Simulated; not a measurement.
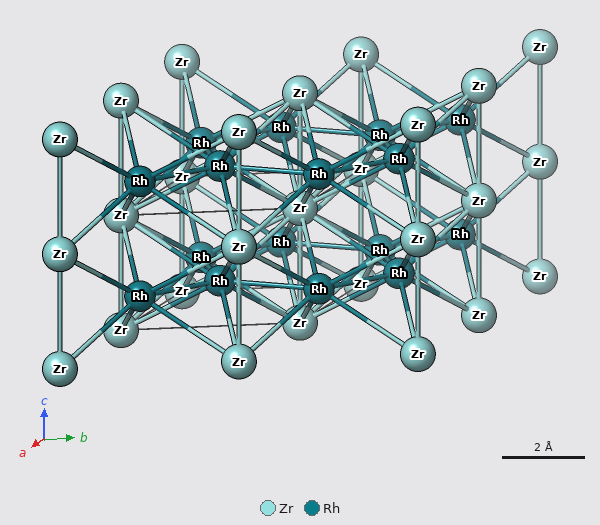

Figure 1. The starting structure (ball-and-stick view of the cell of the calculation, repeated 2 × 2 × 2, seen slightly off an axis).

Geometry relaxation of ZrRh₂

- system: ZrRh₂ (P6/mmm, 3 atoms in the cell)
- method: DFT PBE, scalar-relativistic, plane waves, PAW, no spin polarisation

The structure was built on a prototype by a generator; it need not be a known phase. It belongs to a series of runs on one base structure; here: AlB2 type (P6/mmm, No. 191).

Input file:
```yaml
crystal:
  lattice:
    - [4.4588760695, 0.0, 0.0]
    - [-2.2294380348, 3.8614999485, 0.0]
    - [0.0, 0.0, 2.8861558617]
  atoms:
    - { symbol: Zr, position: [0.0, 0.0, 0.0] }
    - { symbol: Rh, position: [0.3333333333, 0.6666666667, 0.5] }
    - { symbol: Rh, position: [0.6666666667, 0.3333333333, 0.5] }
basis:
  ecutwfc: 420
kpoints:
  mp_grid: { grid: [6, 6, 6] }
hamiltonian:
  xc: pbe
scf:
  occupations: { method: gaussian, width: 0.1 }
  lower_state_search: "off"
output:
  forces: true
  stress: true
  eigenvalues: true
relax:
  adjacent_minimum: "off"
  f_tol: 0.04
  max_steps: 70
  cell: { stress_tol: 0.4 }
```

Command:
```bash
dft run input.yaml --threads 1 --pin off --max-ram 2560MiB --backend cpu --events-out ev --progress --plain --runs-dir out
```

What the program printed:
```
Engine: dft, aarch64-unknown-linux-gnu
Pseudopotentials: kind: paw
Pseudopotential: Zr, paw, valence charge 12, recommended cutoff 420 eV (normal), Zr.paw
Pseudopotential: Rh, paw, valence charge 17, recommended cutoff 420 eV (normal), Rh.paw
Functional definition: PBE
  parameter kappa = 0.804
  parameter beta = 0.06672455060314922
  exchange = pbe_x(kappa = kappa, mu = beta*pi^2/3)
  correlation = pbe_c(beta = beta)
Crystal: 3 atoms, lattice volume = 49.694 Å³
Basis set: ecut = 420 eV, 963 PW (Γ), exchange–correlation on 60×60×40 points (8 copies of the dense FFT grid, shifted against one another)
Bands: 28, of which v1, the nominal top of the filled ones, is band 23 counted from 1 (22 counted from 0)
Symmetry: 24 space group operations
Space group: P6/mmm (ITA 191), of the structure as read, at distance tolerance 3.7e-5 Å
k-points: 28 of 216
Non-local potential: Zr, projectors of the file, l = 0: 3, l = 1: 2, l = 2: 2, l = 3: 2
Non-local potential: Rh, projectors of the file, l = 0: 3, l = 1: 2, l = 2: 2, l = 3: 1
PAW form: soft (Blöchl's): semilocal exchange-correlation on the pseudo side does not see the compensation charge
PAW one-centre angular grid: Zr, 590 points (default); XC on 64 Gauss nodes
PAW one-centre angular grid: Rh, 590 points (default); XC on 64 Gauss nodes
Initial density: superposition of atomic densities (neutral atoms: chi_scale 0, normalization atom), corrected by the library's trained network
Initial wavefunctions: pseudopotential atomic-orbital guess
Functional: x = pbe(κ = 0.804, μ = 0.2195149727645171), c = pbe(β = 0.06672455060314922)
SCF iter   1: F=—  HF=-16990.954347 eV  |F-HF|=—  |Δ(HF+E_count)|=         —  Δρ=1.10e-2  dr2=2.82e-2  ethr=1.77e-3  ⟨swp⟩=4.5  Hψ=2691  notcnv=0
preconditioner: auto → none  [metal: Δε(μ)=0.018 eV  Ē_g=9.848 eV  σ=0.100 eV  W_gap=0.10  n_scr=8 (ndim 8)  ℏωp=27.9 eV  f_vac=0.000  D(μ)=2.06/eV (n_scr^D=20)  sad-step TF]
SCF iter   2: F=—  HF=-16990.952764 eV  |F-HF|=—  |Δ(HF+E_count)|=   1.58e-3  Δρ=6.14e-3  dr2=1.13e-2  ethr=6.12e-5  ⟨swp⟩=1.5  Hψ=1109  notcnv=0
SCF iter   3: F=—  HF=-16990.950374 eV  |F-HF|=—  |Δ(HF+E_count)|=   2.39e-3  Δρ=5.98e-4  dr2=1.28e-4  ethr=2.45e-5  ⟨swp⟩=2.2  Hψ=1089  notcnv=0
SCF iter   4: F=—  HF=-16990.950394 eV  |F-HF|=—  |Δ(HF+E_count)|=   1.96e-5  Δρ=3.63e-4  dr2=5.92e-5  ethr=2.79e-7  ⟨swp⟩=2.0  Hψ=1340  notcnv=0
SCF iter   5: F=—  HF=-16990.950372 eV  |F-HF|=—  |Δ(HF+E_count)|=   2.14e-5  Δρ=3.94e-5  dr2=3.80e-7  ethr=1.29e-7  ⟨swp⟩=2.1  Hψ=1108  notcnv=0
SCF iter   6: F=-16990.950372 eV  HF=-16990.950372 eV  |F-HF|=6.95e-10  |Δ(HF+E_count)|=   6.31e-8  Δρ=1.06e-5  dr2=1.62e-8  ethr=2.17e-10  ⟨swp⟩=5.9  Hψ=3313  notcnv=0
SCF 1 converged in 6 iterations: F = -16990.950372 eV  dr2 = 1.62e-8
  greatest PAW one-centre occupation: 1.000 electrons in one spin orbital (limit 2), on the Rh atom at site 2 (counted from 0), in its partial waves of l = 0
relax step   1: F+E_penalty+E_count = -16990.95037235 eV  Δ(F+E_penalty+E_count) = +0.000e0 eV  max|allowed force component| = 3.701e-17 eV/Å  Δτ_max = 0.0000 Å  P = +0.885 GPa  Ω = 49.694 Å³  (6 SCF iters, dr2 threshold 1.00e-7 eV, accepted)
Crystal: 3 atoms, lattice volume = 50.871 Å³
Basis set: ecut = 420 eV, 989 PW (Γ), exchange–correlation on 60×60×40 points (8 copies of the dense FFT grid, shifted against one another)
Initial density: handed on by an earlier stage of this run
Initial wavefunctions: those handed on with the density
iter 1 solved again at ethr=8.19e-4 eV; its pass at ethr=3.10e-3 eV (dr2=3.77e-1 eV) is discarded
SCF iter   1: F=—  HF=-16991.063055 eV  |F-HF|=—  |Δ(HF+E_count)|=         —  Δρ=2.00e-2  dr2=3.82e-1  ethr=8.19e-4  ⟨swp⟩=1.0  Hψ=3900  notcnv=0
preconditioner: auto → Kerker (q_TF=auto, 2.683 Å⁻¹)  [metal: Δε(μ)=0.061 eV  Ē_g=9.846 eV  σ=0.100 eV  W_gap=0.33  n_scr=20 (ndim 8)  ℏωp=27.5 eV  f_vac=0.000  D(μ)=3.07/eV (n_scr^D=32)]
SCF iter   2: F=—  HF=-16991.030920 eV  |F-HF|=—  |Δ(HF+E_count)|=   3.21e-2  Δρ=9.46e-3  dr2=9.88e-2  ethr=8.19e-4  ⟨swp⟩=1.0  Hψ=784  notcnv=0
SCF iter   3: F=—  HF=-16991.018821 eV  |F-HF|=—  |Δ(HF+E_count)|=   1.21e-2  Δρ=1.87e-3  dr2=4.23e-3  ethr=2.15e-4  ⟨swp⟩=1.2  Hψ=795  notcnv=0
SCF iter   4: F=—  HF=-16991.018214 eV  |F-HF|=—  |Δ(HF+E_count)|=   6.08e-4  Δρ=3.86e-4  dr2=4.58e-5  ethr=9.19e-6  ⟨swp⟩=1.7  Hψ=873  notcnv=0
SCF iter   5: F=—  HF=-16991.018151 eV  |F-HF|=—  |Δ(HF+E_count)|=   6.25e-5  Δρ=9.53e-5  dr2=6.29e-6  ethr=9.96e-8  ⟨swp⟩=2.1  Hψ=1318  notcnv=0
SCF iter   6: F=-16991.018150 eV  HF=-16991.018150 eV  |F-HF|=5.75e-8  |Δ(HF+E_count)|=   6.99e-7  Δρ=1.39e-5  dr2=1.16e-7  ethr=6.52e-10  ⟨swp⟩=3.3  Hψ=3108  notcnv=0
the search or the solves at the SCF's close seem to have found levels that the self-consistency loop had missed (the run counts 1). By its estimate they hold under 1e-12 electrons; where the run keeps them, the occupations were computed again with them
SCF 2 converged in 6 iterations: F = -16991.018150 eV  dr2 = 1.16e-7
relax step   2: F+E_penalty+E_count = -16991.01815030 eV  Δ(F+E_penalty+E_count) = -6.778e-2 eV  max|allowed force component| = 3.392e-17 eV/Å  Δτ_max = 0.0000 Å  P = -1.157 GPa  Ω = 50.871 Å³  energy of the carried Pulay correction = -4.017e-4 eV  (6 SCF iters, dr2 threshold 3.00e-7 eV, accepted)
Crystal: 3 atoms, lattice volume = 50.551 Å³
Basis set: ecut = 420 eV, 965 PW (Γ), exchange–correlation on 60×60×40 points (8 copies of the dense FFT grid, shifted against one another)
iter 1 solved again at ethr=5.21e-6 eV; its pass at ethr=3.10e-3 eV (dr2=2.40e-3 eV) is discarded
SCF iter   1: F=—  HF=-16991.019979 eV  |F-HF|=—  |Δ(HF+E_count)|=         —  Δρ=1.61e-3  dr2=2.47e-3  ethr=5.21e-6  ⟨swp⟩=2.2  Hψ=3521  notcnv=0
preconditioner: auto → Kerker (q_TF=auto, 2.686 Å⁻¹)  [metal: Δε(μ)=0.098 eV  Ē_g=9.831 eV  σ=0.100 eV  W_gap=0.50  n_scr=20 (ndim 8)  ℏωp=27.6 eV  f_vac=0.000  D(μ)=2.21/eV (n_scr^D=20)]
SCF iter   2: F=—  HF=-16991.019758 eV  |F-HF|=—  |Δ(HF+E_count)|=   2.21e-4  Δρ=7.29e-4  dr2=5.66e-4  ethr=5.21e-6  ⟨swp⟩=1.0  Hψ=785  notcnv=0
SCF iter   3: F=—  HF=-16991.019683 eV  |F-HF|=—  |Δ(HF+E_count)|=   7.49e-5  Δρ=1.56e-4  dr2=2.69e-5  ethr=1.23e-6  ⟨swp⟩=1.2  Hψ=794  notcnv=0
SCF iter   4: F=—  HF=-16991.019612 eV  |F-HF|=—  |Δ(HF+E_count)|=   7.12e-5  Δρ=3.64e-5  dr2=6.74e-7  ethr=5.85e-8  ⟨swp⟩=1.4  Hψ=809  notcnv=0
iter 5 did not close the SCF: its close was put off for the readings that it lacked (scf_convergence_deferred on its scf_iter line)
SCF iter   5: F=-16991.019612 eV  HF=-16991.019612 eV  |F-HF|=2.75e-8  |Δ(HF+E_count)|=   1.32e-7  Δρ=1.12e-5  dr2=5.07e-8  ethr=1.47e-9  ⟨swp⟩=2.0  Hψ=1247  notcnv=0
SCF iter   6: F=-16991.019612 eV  HF=-16991.019612 eV  |F-HF|=8.59e-10  |Δ(HF+E_count)|=   7.51e-9  Δρ=1.81e-6  dr2=2.05e-9  ethr=1.10e-10  ⟨swp⟩=2.0  Hψ=2489  notcnv=0
SCF 3 converged in 6 iterations: F = -16991.019612 eV  dr2 = 2.05e-9
relax step   3: F+E_penalty+E_count = -16991.01961184 eV  Δ(F+E_penalty+E_count) = -1.462e-3 eV  max|allowed force component| = 4.626e-17 eV/Å  Δτ_max = 0.0000 Å  P = +0.139 GPa  Ω = 50.551 Å³  energy of the carried Pulay correction = -2.355e-4 eV  (6 SCF iters, dr2 threshold 3.00e-7 eV, accepted)
Basis set: ecut = 420 eV, 965 PW (Γ), exchange–correlation on 60×60×48 points (8 copies of the dense FFT grid, shifted against one another)
Initial wavefunctions: pseudopotential atomic-orbital guess (no wavefunctions were taken with the density)
iter 1 solved again at ethr=5.58e-8 eV; its pass at ethr=3.10e-3 eV (dr2=2.57e-5 eV) is discarded
SCF iter   1: F=—  HF=-16991.019677 eV  |F-HF|=—  |Δ(HF+E_count)|=         —  Δρ=4.78e-4  dr2=2.84e-6  ethr=5.58e-8  ⟨swp⟩=3.0  Hψ=4950  notcnv=0
preconditioner: auto → Kerker (q_TF=auto, 2.686 Å⁻¹)  [metal: Δε(μ)=0.097 eV  Ē_g=9.835 eV  σ=0.100 eV  W_gap=0.50  n_scr=20 (ndim 8)  ℏωp=27.6 eV  f_vac=0.000  D(μ)=2.23/eV (n_scr^D=20)]
SCF iter   2: F=—  HF=-16991.019915 eV  |F-HF|=—  |Δ(HF+E_count)|=   2.39e-4  Δρ=2.43e-4  dr2=7.29e-7  ethr=6.17e-9  ⟨swp⟩=1.0  Hψ=784  notcnv=0
iter 3 did not close the SCF: its close was put off for the readings that it lacked (scf_convergence_deferred on its scf_iter line)
SCF iter   3: F=-16991.019999 eV  HF=-16991.019999 eV  |F-HF|=1.66e-8  |Δ(HF+E_count)|=   8.41e-5  Δρ=4.17e-6  dr2=9.67e-10  ethr=1.58e-9  ⟨swp⟩=1.1  Hψ=787  notcnv=0
iter 4 did not close the SCF: its close was put off for the readings that it lacked (scf_convergence_deferred on its scf_iter line)
SCF iter   4: F=-16991.019999 eV  HF=-16991.019999 eV  |F-HF|=1.53e-10  |Δ(HF+E_count)|=   1.81e-8  Δρ=9.26e-7  dr2=1.37e-10  ethr=2.10e-12  ⟨swp⟩=2.0  Hψ=1433  notcnv=0
iter 5 did not close the SCF: its close was put off for the readings that it lacked (scf_convergence_deferred on its scf_iter line)
SCF iter   5: F=-16991.019999 eV  HF=-16991.019999 eV  |F-HF|=1.09e-11  |Δ(HF+E_count)|=  1.93e-10  Δρ=2.23e-7  dr2=1.58e-11  ethr=1.00e-12  ⟨swp⟩=1.4  Hψ=893  notcnv=0
SCF iter   6: F=-16991.019999 eV  HF=-16991.019999 eV  |F-HF|=3.64e-12  |Δ(HF+E_count)|=    0.00e0  Δρ=5.84e-8  dr2=1.69e-12  ethr=1.00e-12  ⟨swp⟩=1.8  Hψ=1836  notcnv=0
SCF 4 converged in 6 iterations: F = -16991.019999 eV  dr2 = 1.69e-12
relax step   4: F+E_penalty+E_count = -16991.01999946 eV  Δ(F+E_penalty+E_count) = -3.876e-4 eV  max|allowed force component| = 7.093e-17 eV/Å  Δτ_max = 0.0000 Å  P = +0.157 GPa  Ω = 50.551 Å³  stress off target by 2.06e-1 GPa  SCF on the basis re-selected at this cell (its energy is not comparable with the rows above)  (6 SCF iters)
```

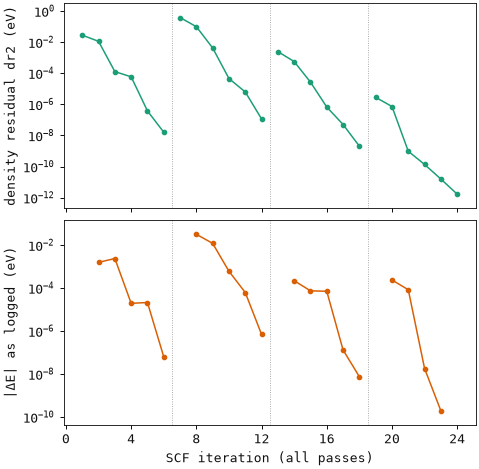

Figure 2. Convergence of the self-consistent field: density residual dr2 and size of the energy change against the SCF iteration. The dotted lines part the SCF passes of the relaxation: geometry steps, rejected trials and re-solves on a re-selected basis. The passes take 6, 6, 6 and 6 iterations.

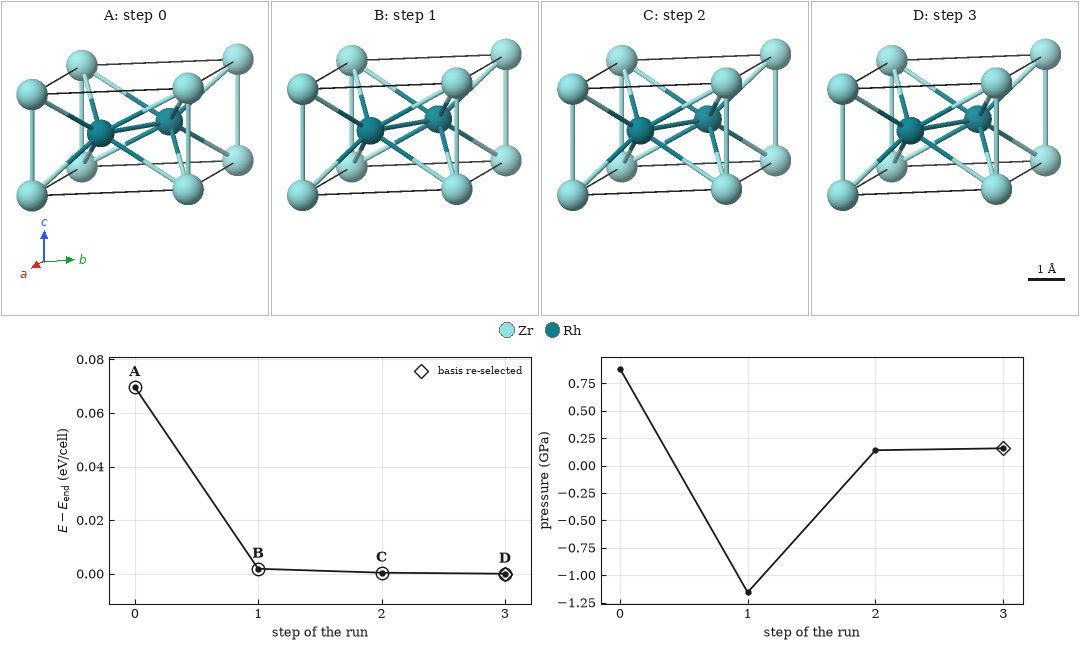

Figure 3. Frames of the relaxation (ball-and-stick view of the cell of the calculation, seen slightly off an axis) above the curves, on which the letters mark them (the first geometry is step 0 here and step 1 in the log).

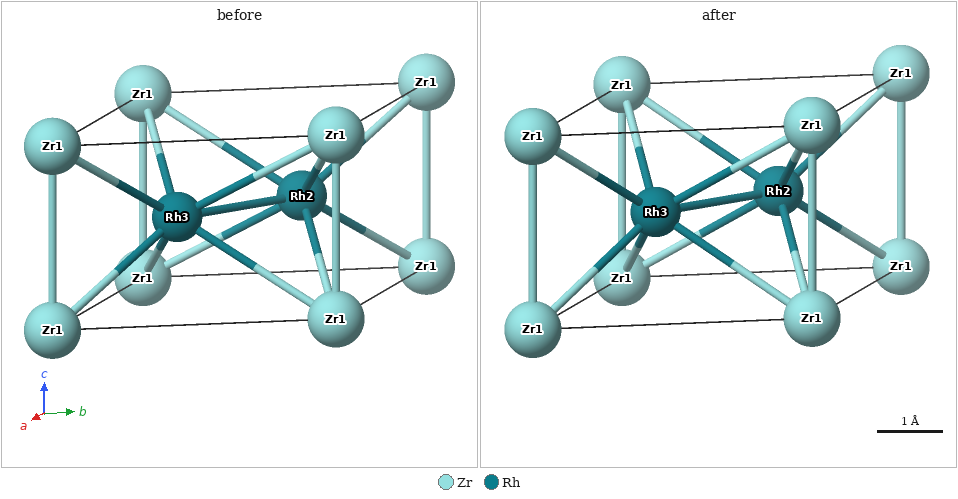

Figure 4. Before (left) and after (right) the relaxation, at one scale (ball-and-stick view of the cell of the calculation, seen slightly off an axis). Over 2 geometry steps the energy falls by 69.2 meV per cell of the calculation. All forces vanish by symmetry, so only the cell relaxes. The pressure goes from 0.88 to 0.16 GPa. The atoms keep their places relative to the cell (all moves are under 0.005 Å). The volume changes by +1.7 %, with a = b 4.459 → 4.391 Å (−1.5 %), c 2.886 → 3.028 Å (+4.9 %). Among the contacts that change: Zr1–Zr1 2.886 → 3.028 Å, Rh2–Rh3 2.574 → 2.535 Å. The space group stays P6/mmm (No. 191). A last SCF at the same geometry on a re-selected plane-wave basis shifts the energy by −0.4 meV per cell of the calculation. (Atoms are counted from 1 in the order of the input.)

```
basis re-selected at this cell: Δ(F+E_penalty+E_count) = -3.876e-4 eV, ΔP = +0.018 GPa vs the last step (what re-selecting the basis moved, of the pressure what is left beyond the Pulay correction that the steps carried, after the strain that the cell walked since its last selection, with what the two solves' SCF thresholds leave and, on support functions, any second-order correction that the steps lacked; it is no measure of the basis error at this ecutwfc). The dense FFT grid was sized anew with the basis: this SCF ran on 30×30×24 points, the steps before it on 30×30×20, so part of this shift can come from that change (see relax.cell in the input reference). This SCF's stress stands 2.06e-1 GPa from its target on what of the cell is left free (relax.cell.stress_tol is 4.00e-1 GPa) and its largest allowed force component is 7.09e-17 eV/Å (relax.f_tol is 4.00e-2 eV/Å): within both
SCF converged after 6 iterations
Free energy (F): -16991.019999 eV
Harris-Foulkes:  -16991.019999 eV  (|F-HF|=3.64e-12)
Internal energy: -16991.008832 eV  (E = F + TS)
E sigma→0 (E₀):  -16991.014416 eV
Entropy (-TS):   -0.011167 eV (-3.722 meV/atom)
Fermi energy:    18.600931 eV
--- Per-component energies (eV) ---
  E_band       = -336.990570
  E_kinetic    = 1481.067033
  E_local      = -4334.736948  (includes V_loc(G=0)·N_el)
  E_nonlocal   = 790.539551
  E_hartree    = 1549.539631
  E_xc         = -606.022233
  E_vxc        = -748.743868  (∫ρ·V_xc dr)
  E_paw        = -10128.668474  (= ΣΔE_a)
  E_vpaw       = -624.197375  (= ΣTr[D̂ρ^β])
  E_aug_tail   = 0.001803  (compensation charges beyond the density's cutoff)
  E_ewald      = -5742.729194
  E_smearing   = -0.011167  (= −TS)
  E_closure    = 0.000000  (closes the sum)
  Σ components = -16991.019999   (vs F -16991.019999, Δ=0.00e0)
--- Forces (eV/Å), atoms counted from 1 ---
  atom   1  Zr     0.00000000     0.00000000     0.00000000
  atom   2  Rh     0.00000000    -0.00000000     0.00000000
  atom   3  Rh    -0.00000000     0.00000000     0.00000000
  max |Σ_I F_I| component: 3.70e-17 eV/Å
--- Stress (GPa, compression-positive) ---
        0.205752       0.000000       0.000000
        0.000000       0.205752       0.000000
        0.000000       0.000000       0.059676
  P = ⅓ Tr σ = 0.1571 GPa (1.571 kbar)
--- Band table (eV; the first three rows and the last of 28) ---
  k-point 0: bands = ["-59.8945", "-59.7755", "-30.5118", "-28.1002", "-28.1002", "-27.6404", "-27.6404", "-27.4919", "-27.3859", "-8.5287", "-8.5287", "-8.1474", "11.6621", "13.9108", "15.6062", "15.6062", "15.6105", "15.6105", "16.2147", "16.4196", "16.4196", "17.5769", "17.5769", "18.4311", "18.4423", "18.4423", "22.5191", "22.5191"]
  k-point 1: bands = ["-59.8926", "-59.7737", "-30.4907", "-28.0971", "-28.0971", "-27.6382", "-27.6382", "-27.5193", "-27.4118", "-8.5047", "-8.5047", "-8.3716", "12.2309", "14.3506", "15.1827", "15.1827", "15.2794", "15.2794", "16.0588", "16.0588", "16.8107", "17.4755", "17.4755", "19.1687", "19.5571", "19.5571", "22.1266", "22.1266"]
  k-point 2: bands = ["-59.8887", "-59.7702", "-30.4482", "-28.0911", "-28.0911", "-27.6335", "-27.6335", "-27.5733", "-27.4634", "-8.7986", "-8.4560", "-8.4560", "13.4835", "14.3434", "14.3434", "14.6666", "14.6666", "15.3615", "16.0210", "16.0210", "17.2540", "17.2540", "18.2585", "20.6993", "21.3255", "21.3255", "21.6518", "21.6518"]
  k-point 27: bands = ["-59.8278", "-59.8278", "-30.4197", "-28.1449", "-27.8610", "-27.8610", "-27.5733", "-27.5494", "-27.5494", "-8.9857", "-8.4453", "-8.4453", "13.7718", "14.1364", "14.9023", "14.9023", "15.4774", "15.4774", "16.0981", "16.0981", "17.7274", "19.0274", "19.0274", "19.1328", "19.4463", "19.4463", "21.0822", "23.0075"]
--- Relaxed structure (3 steps of the walk, 3 accepted, 1 SCFs on fresh bases) ---
  F+E_penalty+E_count = -16991.01999946 eV   max|allowed force component| = 7.093e-17 eV/Å   (the final SCF, on the basis selected at the relaxed cell)
  cell:  # Å, volume = 50.5507 Å³
    - [4.3909227010177325, 2.842752419005616e-11, 0.0]
    - [-2.1954613505334852, 3.8026506051209266, 0.0]
    - [0.0, 0.0, 3.0275082109520355]
  atoms:
    - { symbol: Zr, position: [-9.311451142169587e-35, 2.493758863305117e-35, 0.0] }
    - { symbol: Rh, position: [0.3333333333333332, 0.6666666666666665, 0.49999999999999994] }
    - { symbol: Rh, position: [0.6666666666666666, 0.3333333333333333, 0.49999999999999994] }
```

Trajectory as extended XYZ (Å, eV, eV/Å), 4 frames, from step=1 to step=4:
```
3
Lattice="4.4589 0.0000 0.0000 -2.2294 3.8615 0.0000 0.0000 0.0000 2.8862" Properties=species:S:1:pos:R:3:forces:R:3 step=1 energy=-16990.95037 pressure_GPa=0.88
Zr    0.0000    0.0000    0.0000    0.0000   0.0000   0.0000
Rh    0.0000    2.5743    1.4431    0.0000   0.0000   0.0000
Rh    2.2294    1.2872    1.4431    0.0000   0.0000   0.0000
3
Lattice="4.4053 0.0000 0.0000 -2.2027 3.8151 0.0000 0.0000 0.0000 3.0268" Properties=species:S:1:pos:R:3:forces:R:3 step=2 energy=-16991.01815 pressure_GPa=-1.16
Zr    0.0000    0.0000    0.0000    0.0000   0.0000   0.0000
Rh    0.0000    2.5434    1.5134    0.0000   0.0000   0.0000
Rh    2.2027    1.2717    1.5134    0.0000   0.0000   0.0000
3
Lattice="4.3909 0.0000 0.0000 -2.1955 3.8027 0.0000 0.0000 0.0000 3.0275" Properties=species:S:1:pos:R:3:forces:R:3 step=3 energy=-16991.01961 pressure_GPa=0.14
Zr    0.0000    0.0000    0.0000    0.0000   0.0000   0.0000
Rh    0.0000    2.5351    1.5138    0.0000   0.0000   0.0000
Rh    2.1955    1.2675    1.5138    0.0000   0.0000   0.0000
3
Lattice="4.3909 0.0000 0.0000 -2.1955 3.8027 0.0000 0.0000 0.0000 3.0275" Properties=species:S:1:pos:R:3:forces:R:3 step=4 energy=-16991.02000 pressure_GPa=0.16
Zr    0.0000    0.0000    0.0000    0.0000   0.0000   0.0000
Rh    0.0000    2.5351    1.5138    0.0000   0.0000   0.0000
Rh    2.1955    1.2675    1.5138    0.0000   0.0000   0.0000
```

Key numbers:

```tsv
quantity	value
outcome	converged
space group (tolerance 0.01 Å)	P6/mmm (191)
electrons treated	46
free energy	−16991.0200 eV
Fermi energy	18.601 eV
gap on the k-point mesh	none (metallic)
pressure	0.16 GPa
final volume	50.55 Å³
largest force (length of the vector) at the end	under 0.001 eV/Å
final cell	a = 4.391 Å, b = 4.391 Å, c = 3.028 Å, α = 90.00°, β = 90.00°, γ = 120.00°
hardware	1 thread of Arm Neoverse V2, 24 GiB of memory available, shared host
wall time	9.5 s
peak memory	0.34 GiB
```
